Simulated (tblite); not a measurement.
# Molecular dynamics of C3H8OS (part 2 of 3)

C3H8OS; GFN2-xTB Langevin dynamics, gas phase (tblite 0.8.0). It belongs to a series of runs on one base structure; here: H on C replaced by SCH3.

Geometry of the input (Å):
```
C  -2.3040  -0.4223  0.0457
O  -1.2632  -0.8233  -0.8181
C  -0.1005  -0.1094  -0.6665
S  0.7444  -0.4093  0.9608
C  2.3486  0.3066  0.5163
H  -2.0255  -0.5882  1.0913
H  -3.1665  -1.0343  -0.2073
H  -2.5449  0.6375  -0.0975
H  0.5885  -0.4433  -1.4445
H  -0.2629  0.9773  -0.7328
H  2.9679  0.2519  1.4048
H  2.7974  -0.2698  -0.2881
H  2.2163  1.3432  0.2183
```

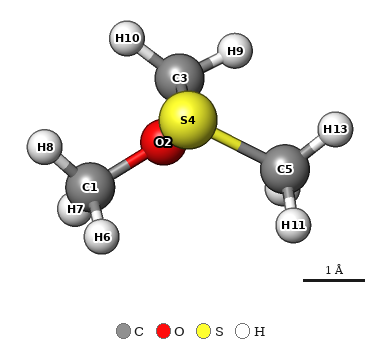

*The geometry at step 22 of the log (ball-and-stick view, seen at a tilt; atoms are numbered from 1 in the order of the input).*

Trajectory as extended XYZ, continued
```
13
Properties=species:S:1:pos:R:3:forces:R:3 step=14 time_fs=350.0 energy=-483.78753 temperature=343.9
C    -1.6414   -1.5285   -0.4688    0.4705   0.5728   0.2499
O    -0.9680   -0.3720   -0.9934   -0.3418  -1.0804  -0.1654
C    -0.5608    0.5684   -0.0869    1.2201  -1.0338  -0.6544
S     0.6259   -0.0264    1.1656   -0.3339  -0.1747   1.0302
C     2.0812   -0.4269    0.2295    0.2731   1.6937  -2.2865
H    -1.0973   -1.8818    0.4425   -0.7479   0.4801  -0.2101
H    -1.4477   -2.3113   -1.2013   -0.6342   0.0959  -0.1863
H    -2.7184   -1.2480   -0.3088    0.9511  -0.7037   0.0273
H    -0.0460    1.2632   -0.7101    0.3921   0.9991  -0.2404
H    -1.3130    0.9897    0.5014   -1.4442   0.7613   0.8326
H     2.8807   -0.6565    0.9120    0.2280   0.3458   0.0913
H     1.9237   -1.2918   -0.4173   -0.1252   0.1506   0.0079
H     2.2692    0.5379   -0.4694    0.0923  -2.1068   1.5040
13
Properties=species:S:1:pos:R:3:forces:R:3 step=15 time_fs=375.0 energy=-483.77164 temperature=368.6
C    -1.5290   -1.5392   -0.4911    1.5058   1.2449  -0.0594
O    -0.7787   -0.3592   -1.0203   -1.0135  -1.6776   0.6666
C    -0.5604    0.6068   -0.0586    0.5808  -0.5642  -0.4126
S     0.5751   -0.0199    1.2747    0.7758   0.4173  -1.5699
C     1.8910   -0.4615    0.0176   -1.2881  -1.3380  -0.8149
H    -0.9607   -1.9522    0.3605   -0.1909   0.3227  -0.0148
H    -1.5134   -2.3467   -1.2352   -0.5481   0.7927  -0.0405
H    -2.4676   -1.1096   -0.1343   -0.1962  -0.7134  -0.3164
H    -0.0639    1.3906   -0.6349    0.0588   0.2376   0.4336
H    -1.4391    0.9608    0.4554   -0.5250   0.1224   0.1107
H     2.7575   -0.6850    0.5722    0.9837  -0.1043   0.6233
H     1.5452   -1.4521   -0.4656    0.4401   1.5993   0.5325
H     2.1168    0.2846   -0.7746   -0.5833  -0.3396   0.8620
13
Properties=species:S:1:pos:R:3:forces:R:3 step=16 time_fs=400.0 energy=-483.70386 temperature=362.2
C    -1.3701   -1.4983   -0.5389   -0.7649   1.5262   0.4889
O    -0.7060   -0.3254   -1.0143   -0.4890  -0.4306   0.3277
C    -0.5693    0.5831    0.0105   -1.1983   0.6619   0.2475
S     0.5735   -0.0744    1.2980    0.0283   0.7512  -0.5124
C     1.7056   -0.4205   -0.0514    1.3687  -1.0139   0.7593
H    -0.7505   -2.1417    0.0442    0.7388  -0.5146   0.1693
H    -1.7945   -1.9807   -1.3841   -0.2586  -0.4880  -0.6109
H    -2.1664   -1.1528    0.1672    0.0869  -0.3861  -0.5470
H    -0.2761    1.5710   -0.4395    0.1292  -0.8974   0.6089
H    -1.5519    0.6936    0.5387    0.4717   0.2813  -0.2255
H     2.7513   -0.4183    0.2742   -0.3010  -0.6520   0.2597
H     1.3622   -1.3189   -0.5466    0.5162  -0.4061   0.1452
H     1.6728    0.3358   -0.7630   -0.3279   1.5681  -1.1105
13
Properties=species:S:1:pos:R:3:forces:R:3 step=17 time_fs=425.0 energy=-483.60356 temperature=360.2
C    -1.3256   -1.5118   -0.6918   -2.6743   0.1639   0.9925
O    -0.7789   -0.2726   -0.9166    0.5365   1.4806  -0.2853
C    -0.6519    0.5963    0.2030   -1.1711   0.2107  -1.8878
S     0.5724   -0.1148    1.2521    0.8711  -0.5368   0.8270
C     1.8061   -0.3966   -0.0731    1.9608   1.7401   2.0817
H    -0.6523   -2.3036   -0.4688    0.8843  -0.5706  -0.0961
H    -1.9333   -1.6888   -1.5939    0.2346  -0.4652   0.3000
H    -2.0468   -1.4864    0.2114    0.6689   0.0447  -1.0881
H    -0.2784    1.5743   -0.2331   -0.5045  -0.8679   0.5168
H    -1.6957    0.6922    0.6244    1.1959   0.1448   0.2908
H     2.8220   -0.5531    0.4321   -1.5496  -0.2795  -0.6494
H     1.5452   -1.0757   -0.8053   -0.4801  -1.7480  -0.7920
H     1.9055    0.5454   -0.5805    0.0275   0.6831  -0.2100
13
Properties=species:S:1:pos:R:3:forces:R:3 step=18 time_fs=450.0 energy=-483.82941 temperature=453.8
C    -1.4291   -1.4734   -0.7680   -1.3903  -1.3886   0.2129
O    -0.9948   -0.1894   -0.9624    1.1909   1.5814   0.7534
C    -0.7309    0.5087    0.2485   -0.3329  -1.4979  -0.3339
S     0.6953   -0.1731    1.2642   -0.5076   0.3108  -0.4177
C     1.9497   -0.2896   -0.0340   -0.9035   1.6314  -2.2829
H    -0.6482   -2.2591   -0.8242   -0.1608   0.4675  -0.1481
H    -2.2321   -1.6692   -1.5306    0.7451  -0.0275   0.5240
H    -1.8911   -1.5565    0.2387    0.0193  -0.1924  -0.3821
H    -0.4568    1.5118    0.0411    0.0838   0.8219  -0.4547
H    -1.6450    0.4474    0.8651    0.4775   0.1431   0.1999
H     2.7571   -0.8107    0.3938    0.7025  -0.8305   0.1189
H     1.4381   -0.7503   -0.9304    0.7999  -0.0318   1.0818
H     2.3515    0.6995   -0.4706   -0.7238  -0.9874   1.1286
13
Properties=species:S:1:pos:R:3:forces:R:3 step=19 time_fs=475.0 energy=-483.78345 temperature=377.0
C    -1.5697   -1.4784   -0.7954    0.5791   0.1705  -0.7132
O    -1.1035   -0.1298   -0.8913    0.0948   0.2154  -0.4172
C    -0.7246    0.4734    0.2924   -0.0999  -1.5318   0.6399
S     0.7670   -0.2152    1.2192   -0.3437  -0.1111  -0.0122
C     2.0175   -0.2279   -0.0509    1.0500   1.0912  -1.2610
H    -0.7256   -2.1334   -1.0669   -0.4110  -0.0423  -0.0988
H    -2.4781   -1.7131   -1.3976    0.8313   0.6465   0.0514
H    -1.8120   -1.6474    0.2142   -0.4124  -0.5127   1.4046
H    -0.5090    1.5099    0.1711   -0.1374   0.5992  -0.4084
H    -1.4558    0.2519    1.0770   -0.2980   0.5283   0.0581
H     2.8161   -0.9456    0.2170   -0.9172  -0.0766  -0.5120
H     1.4822   -0.3309   -1.0350    0.7865  -0.5212   0.9433
H     2.5834    0.7418   -0.1355   -0.7220  -0.4553   0.3254
13
Properties=species:S:1:pos:R:3:forces:R:3 step=20 time_fs=500.0 energy=-483.86795 temperature=377.0
C    -1.5733   -1.5044   -0.7439   -0.1537   0.9754   0.9132
O    -1.0884   -0.1449   -0.8005   -0.9046  -0.6541  -1.3133
C    -0.6994    0.4883    0.3297    0.5964   0.0614   0.0832
S     0.7081   -0.2964    1.1466    1.5194  -0.3776   0.0318
C     2.1025   -0.0416   -0.0827   -0.0729  -1.4381   1.3871
H    -0.7531   -2.1316   -1.0365    0.1792  -0.5719  -0.0774
H    -2.4382   -1.6111   -1.3860    0.1010   0.1799  -0.5203
H    -1.9517   -1.7579    0.2559    0.4291   0.0674   0.0428
H    -0.3241    1.4666    0.0053   -0.5266   0.0780   0.2438
H    -1.4365    0.4845    1.1302   -0.3538   0.3794   0.0404
H     2.8420   -0.8460    0.1295   -0.9394   0.0753  -0.6309
H     1.6905    0.0259   -1.0579   -0.1963  -0.4289  -0.6644
H     2.6567    0.8164    0.1407    0.3223   1.6539   0.4638
13
Properties=species:S:1:pos:R:3:forces:R:3 step=21 time_fs=525.0 energy=-483.80348 temperature=292.8
C    -1.5178   -1.4666   -0.6526    0.5845  -0.6203   1.6314
O    -1.1124   -0.1354   -0.8484   -0.5404  -1.1194  -1.1602
C    -0.7018    0.4484    0.2543    1.2778   0.8134   2.2067
S     0.7516   -0.3535    1.1523   -0.7787  -0.2216  -0.2048
C     1.9629    0.0659   -0.0764    1.1744  -0.0140  -0.0187
H    -0.6768   -2.1636   -0.8056   -0.1382   0.1995  -0.1006
H    -2.2942   -1.6598   -1.3343   -0.9572  -0.3960  -0.7929
H    -1.8581   -1.6462    0.4176    0.1192   0.3204  -1.0859
H    -0.2785    1.3969   -0.0562   -0.3251   0.5506   0.3886
H    -1.3925    0.4610    1.1189   -0.3047   0.3854  -0.5585
H     2.7305   -0.6831   -0.0568    0.0916  -0.9603  -0.4238
H     1.5675    0.2286   -1.0712   -0.1456  -0.1216   0.1332
H     2.5285    0.8958    0.2916   -0.0576   1.1841  -0.0144
13
Properties=species:S:1:pos:R:3:forces:R:3 step=22 time_fs=550.0 energy=-483.83494 temperature=320.5
C    -1.4889   -1.5647   -0.6357    0.9710   0.9922   0.4711
O    -1.0619   -0.1897   -0.8622    0.0250  -0.0824   1.9437
C    -0.6692    0.5260    0.3381   -0.5372  -1.9930  -0.3049
S     0.7324   -0.3434    1.1693    0.8096   0.7198  -1.1857
C     1.9204    0.1247   -0.1688    0.1706  -0.4042  -0.5553
H    -0.6019   -2.2567   -0.6091   -0.7312   0.6023  -0.2418
H    -2.1475   -1.7379   -1.4779   -0.0508  -0.4065   0.1349
H    -1.9813   -1.6410    0.3561   -0.0275   0.0189  -0.6652
H    -0.4002    1.5205   -0.0037   -0.0909  -0.0318   0.3500
H    -1.3846    0.4340    1.1967   -0.1605   0.5474  -1.1106
H     2.6932   -0.6326   -0.3313   -0.1680  -0.0269   0.4776
H     1.3471    0.1338   -1.1264    0.3076   0.3698   0.8719
H     2.4275    1.0695    0.0776   -0.5176  -0.3057  -0.1858
13
Properties=species:S:1:pos:R:3:forces:R:3 step=23 time_fs=575.0 energy=-483.74792 temperature=338.1
C    -1.5136   -1.5905   -0.6188    1.0745  -0.0185  -1.3905
O    -0.9437   -0.2977   -0.8430   -0.8832   0.3012   1.6568
C    -0.7351    0.4408    0.4090    0.0353  -0.4794  -2.7277
S     0.7268   -0.2268    1.1440    1.1236  -0.1343   1.0246
C     1.9101    0.1045   -0.2003    1.0775  -1.6915  -0.2393
H    -0.6866   -2.3042   -0.3102   -0.8418   0.4262  -0.7504
H    -2.0343   -1.8252   -1.6140    0.8293  -0.1031   1.5565
H    -2.1831   -1.5549    0.2105   -0.8494   0.0016   0.3532
H    -0.4757    1.4201    0.0230   -0.2238   0.4666   0.2106
H    -1.5974    0.4463    1.0706    0.0798  -0.1705  -0.0082
H     2.6870   -0.7529   -0.1419   -1.1022   1.4350   0.0223
H     1.3490   -0.0567   -1.1183    0.0743   0.1936  -0.0416
H     2.4297    1.0666   -0.1980   -0.3939  -0.2270   0.3337
13
Properties=species:S:1:pos:R:3:forces:R:3 step=24 time_fs=600.0 energy=-483.89670 temperature=395.9
C    -1.5726   -1.5881   -0.6398   -0.3840  -1.6646  -1.8346
O    -1.0575   -0.3370   -0.8469    0.2518   0.4118   0.3348
C    -0.8262    0.3291    0.3131    1.1482   0.1481   0.1508
S     0.8395   -0.1312    1.2152   -1.2026   0.2578  -1.0033
C     1.9505    0.0606   -0.2360   -0.5623  -0.7077   0.2701
H    -0.8424   -2.2767   -0.2419    0.5203  -0.3037   0.2292
H    -1.7883   -1.8779   -1.6943   -0.2520  -0.4385   0.7072
H    -2.4588   -1.6951   -0.0139   -0.2060   0.5626  -0.0162
H    -0.6870    1.3274   -0.0300    0.1841   1.1174   0.3583
H    -1.6517    0.2016    0.9941    0.0100   0.0822   0.6679
H     2.6852   -0.7097   -0.0679    0.4760   0.0037  -0.0584
H     1.4121   -0.1895   -1.1515   -0.1000   0.2155   0.2114
H     2.3775    1.0439   -0.2600    0.1164   0.3153  -0.0174
13
Properties=species:S:1:pos:R:3:forces:R:3 step=25 time_fs=625.0 energy=-483.76383 temperature=230.5
C    -1.6034   -1.7201   -0.6845    0.3966   1.2220  -0.0486
O    -1.1234   -0.3436   -0.7997    0.1443  -1.6171  -0.0167
C    -0.7285    0.3186    0.3558   -1.6564  -0.1149  -0.0561
S     0.8626   -0.0454    1.2044   -0.4276  -0.3698  -0.5521
C     1.9413    0.0205   -0.2623   -1.4683   1.5678  -0.1814
H    -0.8576   -2.3684   -0.2710    0.6666  -0.2557   0.2716
H    -1.7774   -1.9779   -1.7065   -0.1960  -0.3084  -0.6055
H    -2.5173   -1.8772   -0.1049   -0.0016   0.6441   0.0635
H    -0.8907    1.3621    0.0129    0.6838  -0.1928   0.8024
H    -1.4541    0.0138    1.1206   -0.0114   0.5865   0.3895
H     2.5283   -0.8385   -0.3588    1.0106  -0.9267   0.1530
H     1.2471    0.0644   -1.1228    0.4467   0.1293   0.3504
H     2.4562    0.9689   -0.1072    0.4126  -0.3643  -0.5699
13
Properties=species:S:1:pos:R:3:forces:R:3 step=26 time_fs=650.0 energy=-483.84177 temperature=232.6
C    -1.5041   -1.7713   -0.5854    0.1502   1.0006   0.5149
O    -1.0064   -0.3917   -0.7511   -0.9447  -1.8573  -0.3976
C    -0.8630    0.3571    0.3915   -0.1167   0.9872  -1.0668
S     0.8036    0.0061    1.1434   -0.0006   0.3454  -0.0267
C     1.9724   -0.0263   -0.3190   -0.8891  -0.0817   0.8553
H    -0.7363   -2.3954   -0.0684   -0.6203   0.4994  -0.1211
H    -1.6721   -2.1952   -1.5847    0.0439   0.4206   0.3205
H    -2.4776   -1.7196   -0.0081    1.0667  -0.2436  -0.5190
H    -0.9881    1.4171   -0.0156    0.6807  -0.8577   0.7730
H    -1.6687    0.2133    1.1274    0.5064  -0.2414   0.1058
H     2.3137   -1.0552   -0.3376    0.5929   0.2203   0.0848
H     1.3520    0.1020   -1.1819   -0.2365   0.3757  -0.4556
H     2.7206    0.7635   -0.1917   -0.2330  -0.5674  -0.0673
13
Properties=species:S:1:pos:R:3:forces:R:3 step=27 time_fs=675.0 energy=-483.82230 temperature=261.1
C    -1.4423   -1.7208   -0.4598   -0.1394  -0.0266   0.9242
O    -0.9901   -0.4277   -0.8257   -0.0903  -1.9376  -0.1816
C    -0.7703    0.2904    0.2940   -1.5512   2.8436  -0.3596
S     0.7741    0.0550    1.1482    0.2572  -0.4291   0.5970
C     1.8603   -0.0784   -0.2954    0.0049  -1.8802   0.2861
H    -0.7514   -2.2145    0.2711   -0.4558   0.5402  -0.2426
H    -1.4460   -2.3528   -1.3177   -0.3372  -0.2426  -0.7302
H    -2.4582   -1.5853    0.0017    0.6988  -0.5104  -0.3513
H    -0.7562    1.3140   -0.1616    0.1733  -0.0008   0.7284
H    -1.6530    0.2742    1.0074    0.9902  -0.2088  -0.3289
H     2.2677   -1.1240   -0.2549    0.2248   1.0663   0.1144
H     1.3109   -0.0691   -1.2155   -0.4698   0.4948  -0.2699
H     2.5793    0.6968   -0.2050    0.6944   0.2911  -0.1858
13
Properties=species:S:1:pos:R:3:forces:R:3 step=28 time_fs=700.0 energy=-483.75509 temperature=398.0
C    -1.2685   -1.7917   -0.3633   -0.3181   0.0606  -0.7274
O    -1.0425   -0.5071   -0.8985    1.1738   0.4425   0.5320
C    -0.8109    0.4845    0.0769    0.4622  -1.3421  -0.4433
S     0.7302    0.0730    1.2232   -0.6039   0.1215  -1.9695
C     1.8554   -0.1506   -0.2416   -0.4653  -0.0281  -0.8743
H    -0.5519   -2.1126    0.3667    0.6197   0.1953   0.5284
H    -1.1715   -2.4772   -1.2069   -0.4301   0.0110   0.0262
H    -2.2479   -1.7858    0.0977   -0.4364  -0.3967   0.0471
H    -0.7160    1.4014   -0.4887    0.5245   0.2559   0.1993
H    -1.6846    0.5102    0.6817   -0.4821   0.2574   1.1678
H     2.4909   -1.0512   -0.3473   -0.5031   0.4472   0.8907
H     1.1524   -0.1997   -1.1016    0.4496   0.0755   0.4710
H     2.4669    0.7431   -0.3483    0.0093  -0.1000   0.1519
13
Properties=species:S:1:pos:R:3:forces:R:3 step=29 time_fs=725.0 energy=-483.61716 temperature=395.2
C    -1.0840   -1.8125   -0.3410    0.7031   0.4051  -1.4178
O    -1.0930   -0.4747   -0.8167    0.6470   0.0696   0.2945
C    -0.7498    0.5435    0.1607    0.8269  -0.7323  -4.1739
S     0.6172    0.0540    1.1137    1.5389   0.3382   0.7189
C     1.8611   -0.1721   -0.1962    1.7788   0.2137   0.6327
H    -0.2458   -2.0454    0.2982    0.4402   0.1106   0.2080
H    -0.9640   -2.3935   -1.2661   -0.3941  -0.1144   0.3626
H    -1.9641   -2.0191    0.1989   -1.2803  -0.4390   0.4638
H    -0.6285    1.4184   -0.5272    0.3275  -0.3071   0.7991
H    -1.5822    0.6453    0.7172   -2.5741   0.7055   2.4756
H     2.5095   -1.0155    0.0851   -0.5170   0.0092  -0.0248
H     1.4214   -0.3440   -1.1412   -0.7194  -0.2761  -0.6945
H     2.5889    0.6583   -0.3130   -0.7775   0.0170   0.3558
```

Timing: the tblite run behind this (13 atoms in its input) took 25 s (wall time) on one thread (processor not recorded).
